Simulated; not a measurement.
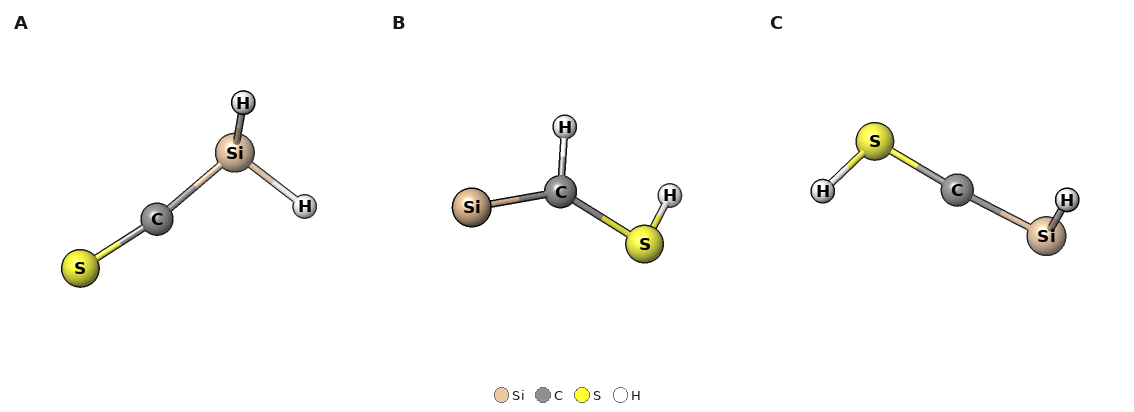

3 stationary structures of one formula. Geometries: PBE0-D4/def2-TZVP. Electronic energies: PBE-D4/def2-TZVPP, without zero-point energy. No frequency run is at hand to confirm each as a minimum.

> Which is lowest in energy, and by how much?

A is lowest; B lies 0.230 eV above it (C1), C lies 0.718 eV above it.

Run times: 3 timed runs behind this (PBE-D4/def2-TZVPP; inputs of 5 atoms) needed 0.55 to 0.7 s of wall time each, on 2 threads of Intel Xeon 6975P-C. The hosts were shared with other jobs. The program was a development build.
